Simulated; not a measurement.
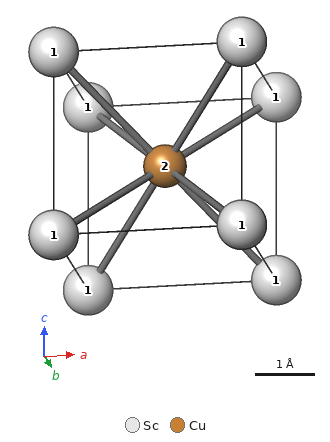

Fig. 1: The structure as given in the input (ball-and-stick view of the cell of the calculation, seen at an oblique angle; atoms are numbered from 1 in the order of the input). An atom can appear more than once, as a periodic image. Near neighbours in the periodic cell (some may lie outside the picture): Sc has 8 Cu at 2.82 Å; Cu has 8 Sc at 2.82 Å.

Single-point calculation of ScCu

The run: single-point calculation of ScCu (Pm-3m, 2 atoms in the cell). Method and program: DFT, PBE, plane waves, PAW, no spin polarisation.

The structure was built on a prototype by a generator; it need not be a known phase. Figures and captions count atoms from 1; the log counts them from 0 in places.

**Log**
```
Engine: dft, aarch64-unknown-linux-gnu
Pseudopotentials: kind: paw
Pseudopotential: Sc, paw, valence charge 11, recommended cutoff 420 eV (normal), Sc.paw
Pseudopotential: Cu, paw, valence charge 19, recommended cutoff 420 eV (normal), Cu.paw
Functional definition: PBE
  parameter kappa = 0.804
  parameter beta = 0.06672455060314922
  exchange = pbe_x(kappa = kappa, mu = beta*pi^2/3)
  correlation = pbe_c(beta = beta)
Crystal: 2 atoms, lattice volume = 34.519 Å³
Basis set: ecut = 420 eV, 691 PW (Γ), exchange–correlation on 48×48×48 points (8 copies of the dense FFT grid, shifted against one another)
Bands: 19, of which v1, the nominal top of the filled ones, is band 15 counted from 1 (14 counted from 0)
Symmetry: 48 space group operations
Space group: Pm-3m (ITA 221), of the structure as read, at distance tolerance 3.3e-5 Å
k-points: 56 of 1000
Non-local potential: Sc, projectors of the file, l = 0: 3, l = 1: 2, l = 2: 3, l = 3: 1
Non-local potential: Cu, projectors of the file, l = 0: 3, l = 1: 2, l = 2: 3, l = 3: 1
PAW form: soft (Blöchl's): semilocal exchange-correlation on the pseudo side does not see the compensation charge
PAW one-centre angular grid: Sc, 590 points (default); XC on 64 Gauss nodes
PAW one-centre angular grid: Cu, 590 points (default); XC on 64 Gauss nodes
Initial density: superposition of atomic densities (neutral atoms: chi_scale 0, normalization atom), corrected by the library's trained network
Initial wavefunctions: pseudopotential atomic-orbital guess
Functional: x = pbe(κ = 0.804, μ = 0.2195149727645171), c = pbe(β = 0.06672455060314922)
SCF iter   1: F=—  HF=-8761.549884 eV  |F-HF|=—  |Δ(HF+E_count)|=         —  Δρ=2.00e-3  dr2=1.62e-3  ethr=1.77e-3  ⟨swp⟩=5.0  Hψ=4252  notcnv=0
preconditioner: auto → none  [insulator: Δε(μ)=0.071 eV  Ē_g=4.806 eV  σ=0.050 eV  W_gap=0.61  n_scr=6 (ndim 8)  ℏωp=23.6 eV  f_vac=0.000  D(μ)=1.05/eV (n_scr^D=6)  ε∞_Penn≈25.2]
SCF iter   2: F=—  HF=-8761.550285 eV  |F-HF|=—  |Δ(HF+E_count)|=   4.02e-4  Δρ=2.19e-3  dr2=1.41e-3  ethr=5.39e-6  ⟨swp⟩=4.7  Hψ=3303  notcnv=0  defer=1
SCF iter   3: F=—  HF=-8761.549796 eV  |F-HF|=—  |Δ(HF+E_count)|=   4.89e-4  Δρ=1.02e-3  dr2=3.45e-4  ethr=4.69e-6  ⟨swp⟩=3.3  Hψ=2360  notcnv=0  defer=2
iter 4 solved again at ethr=4.78e-10 eV; its pass at ethr=1.15e-6 eV (dr2=1.43e-7 eV) is discarded
SCF iter   4: F=—  HF=-8761.549740 eV  |F-HF|=—  |Δ(HF+E_count)|=   5.68e-5  Δρ=3.30e-5  dr2=2.52e-7  ethr=4.78e-10  ⟨swp⟩=5.0  Hψ=5557  notcnv=0
eigensolver tolerance schedule calibrated: the retry pair's looser diagonalisation under-reported the residual by θ = 0.43 (0.13/decade); ethr = c·dr2/N_el runs at the constant in force after the calibration composes with the one it found (an armed cap, an earlier calibration), c = 6.2e-2
SCF iter   5: F=-8761.549739 eV  HF=-8761.549739 eV  |F-HF|=4.68e-8  |Δ(HF+E_count)|=   1.85e-8  Δρ=1.30e-5  dr2=3.25e-8  ethr=4.78e-10  ⟨swp⟩=3.7  Hψ=2327  notcnv=0
SCF 1 converged in 5 iterations: F = -8761.549739 eV  dr2 = 3.25e-8
  Residual-converged pass: ⟨swp⟩=5.8  Hψ=4517  notcnv=0  max |occ|·‖R‖ = 1.0e-8 eV (tolerance 1.0e-8 eV)  dr2=3.36e-8  dr2_onsite=1.96e-8  max |Δocc| = 3.1e-8
  greatest PAW one-centre occupation: 1.000 electrons in one spin orbital (limit 2), on the Cu atom at site 1 (counted from 0), in its partial waves of l = 0
SCF converged after 5 iterations
Stability not checked: this state was not tested for a lower state beside it, because a direct minimisation reached the state, and no test of it is asked (direct_minimisation; see scf.lower_state_search)
Free energy (F): -8761.549739 eV
Harris-Foulkes:  -8761.549739 eV  (|F-HF|=4.68e-8)
Internal energy: -8761.548509 eV  (E = F + TS)
E sigma→0 (E₀):  -8761.549124 eV
Entropy (-TS):   -0.001231 eV (-0.615 meV/atom)
Fermi energy:    12.626892 eV
--- Per-component energies (eV) ---
  E_band       = -579.472015
  E_kinetic    = 560.778103
  E_local      = -5629.505551  (includes V_loc(G=0)·N_el)
  E_nonlocal   = 467.118807
  E_hartree    = 2414.219564
  E_xc         = -194.468948
  E_vxc        = -245.456686  (∫ρ·V_xc dr)
  E_paw        = -2614.407566  (= ΣΔE_a)
  E_vpaw       = -560.828553  (= ΣTr[D̂ρ^β])
  E_aug_tail   = 0.000244  (compensation charges beyond the density's cutoff)
  E_ewald      = -3765.283162
  E_smearing   = -0.001231  (= −TS)
  E_closure    = -0.000000  (closes the sum)
  Σ components = -8761.549739   (vs F -8761.549739, Δ=0.00e0)
--- Forces (eV/Å), atoms counted from 1 ---
  atom   1  Sc    -0.00000000     0.00000000    -0.00000000
  atom   2  Cu     0.00000000    -0.00000000    -0.00000000
  max |Σ_I F_I| component: 3.68e-29 eV/Å
--- Stress (GPa, compression-positive) ---
        0.315378       0.000000      -0.000000
        0.000000       0.315378       0.000000
        0.000000       0.000000       0.315378
  P = ⅓ Tr σ = 0.3154 GPa (3.154 kbar)
--- Band table (eV; the first three rows and the last of 56) ---
  k-point 0: bands = ["-100.3241", "-57.6796", "-57.6796", "-57.6796", "-37.0608", "-15.5749", "-15.5749", "-15.5749", "5.5476", "8.8429", "8.8429", "9.6991", "9.6991", "9.6991", "13.1799", "13.1799", "15.8014", "15.8014", "15.8014"]
  k-point 1: bands = ["-100.3241", "-57.6798", "-57.6796", "-57.6796", "-37.0587", "-15.5975", "-15.5731", "-15.5731", "5.7100", "8.8790", "8.8867", "9.6879", "9.6879", "9.7085", "13.1609", "13.1669", "15.5379", "15.5379", "15.7928"]
  k-point 2: bands = ["-100.3241", "-57.6804", "-57.6795", "-57.6795", "-37.0533", "-15.6561", "-15.5683", "-15.5683", "6.1834", "8.9765", "9.0003", "9.6590", "9.6590", "9.7332", "12.9896", "13.1082", "15.0013", "15.0013", "15.7701"]
  k-point 55: bands = ["-100.3238", "-57.6816", "-57.6816", "-57.6816", "-36.9987", "-15.7454", "-15.7454", "-15.7454", "9.2284", "9.2284", "9.2284", "10.0503", "10.0503", "11.2007", "11.2007", "11.2007", "15.7247", "16.5267", "16.5267"]
```

**File v_z.tsv**
```
# z_ang	v_es[eV]	v_tot[eV]
# format = dft-planar-average/11
# xc	pbe
# density_cutoff_ev	1680
# datasets	Sc=:simpson_from_first_knot:soft	Cu=:simpson_from_first_knot:soft
# lattice	3.255999962	0.000000000	0.000000000
# lattice	0.000000000	3.255999962	0.000000000
# lattice	0.000000000	0.000000000	3.255999962
# sites	2
# site	21	0.000000000	0.000000000	0.000000000
# site	29	1.627999981	1.627999981	1.627999981
0.000000	1.072808e0	-1.025191e1
0.135667	1.546201e0	-9.721051e0
0.271333	2.844489e0	-8.257622e0
0.407000	4.648730e0	-6.173972e0
0.542667	6.526245e0	-3.934200e0
0.678333	8.032298e0	-2.082911e0
0.814000	8.715937e0	-1.222535e0
0.949667	8.435540e0	-1.583967e0
1.085333	7.430726e0	-2.895818e0
1.221000	6.139677e0	-4.653935e0
1.356667	5.046287e0	-6.195324e0
1.492333	4.367072e0	-7.169205e0
1.628000	4.140505e0	-7.505528e0
1.763667	4.367072e0	-7.169205e0
1.899333	5.046287e0	-6.195324e0
2.035000	6.139677e0	-4.653935e0
2.170667	7.430726e0	-2.895818e0
2.306333	8.435540e0	-1.583967e0
2.442000	8.715937e0	-1.222535e0
2.577667	8.032298e0	-2.082911e0
2.713333	6.526245e0	-3.934200e0
2.849000	4.648730e0	-6.173972e0
2.984667	2.844489e0	-8.257622e0
3.120333	1.546201e0	-9.721051e0
```

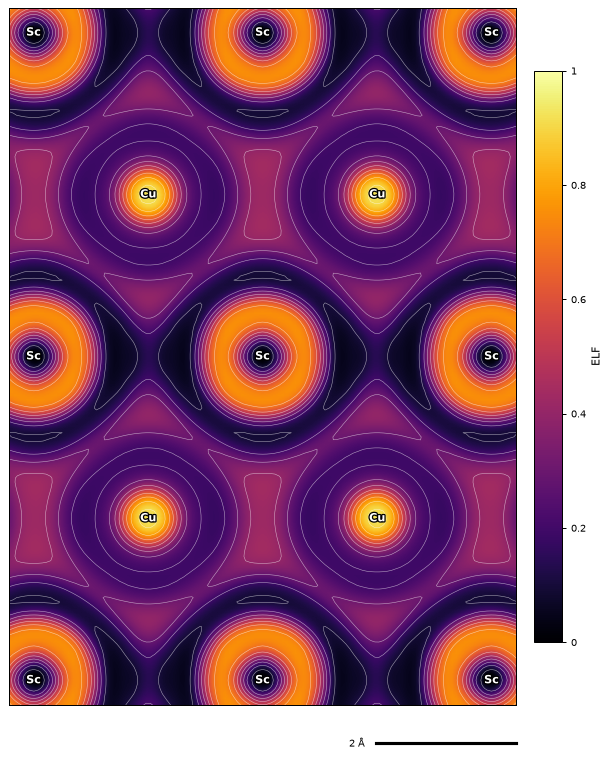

Fig. 2: ELF on the (101̄) plane of the conventional cell. Atoms in the plane: Sc and Cu. Sc–Cu (2.82 Å): the ELF is about 0.25 at the midpoint; no shared electron pair. The strong features right at Sc and Cu lie inside the PAW spheres (semicore, d or f shells) and say nothing about bonding. Core electrons are frozen (PAW), so the fields are smoothed inside the atomic spheres.

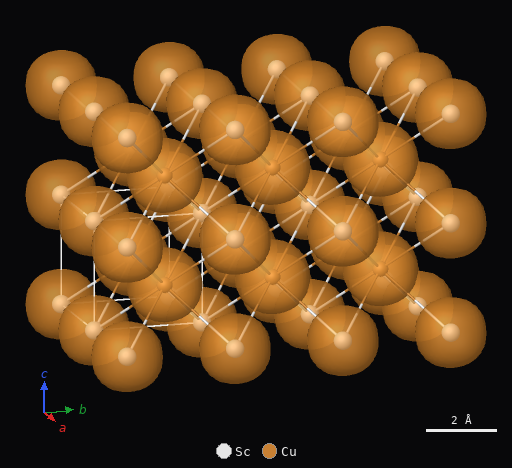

Fig. 3: Isosurface of the valence electron density at 0.3 e/Å³ (orange), seen slightly off an axis. Sticks mark near contacts. The outline is the cell set on symmetry axes. At this value the density breaks into separate islands; it holds about 85 % of the electrons treated as valence (semicore included). It is pinched off along the Sc–Cu (2.82 Å) contacts. On the grid the lowest density along these lines, outside the cores, is 0.18 e/Å³ (Sc–Cu, 2.82 Å).

This output came from the following input.

**Input file**
```yaml
crystal:
  lattice:
    - [3.2559999618, 0.0, 0.0]
    - [0.0, 3.2559999618, 0.0]
    - [0.0, 0.0, 3.2559999618]
  atoms:
    - { symbol: Sc, position: [0.0, 0.0, 0.0] }
    - { symbol: Cu, position: [0.5, 0.5, 0.5] }
basis:
  ecutwfc: 420
  ecutrho_ratio: 4
kpoints:
  mp_grid: { grid: [10, 10, 10] }
hamiltonian:
  xc: pbe
scf:
  occupations: { method: gaussian, width: 0.05 }
  algorithm: direct_min
output:
  forces: true
  stress: true
  write_density: true
  write_potential: true
  elf: true
  volumetric_format: npy
```

Launch command:
```bash
dft run input.yaml --threads 4 --pin off --max-ram 9216MiB --backend cpu --events-out ev --progress --plain --runs-dir out
```

**Key numbers**

| quantity | value |
| --- | --- |
| outcome | converged |
| space group (tolerance 0.01 Å) | Pm-3m (221) |
| electrons treated | 30 |
| free energy | −8761.5497 eV |
| Fermi energy | 12.627 eV |
| pressure | 0.32 GPa |
| largest force (length of the vector) | under 0.001 eV/Å |
| hardware | 4 threads of Arm Neoverse V1, 24 GiB of memory available, shared host |
| wall time | 2.7 s (CPU time 9.1 s) |
| peak memory | 0.38 GiB |

Settings chosen away from the usual ones: scf.algorithm = "direct_min".
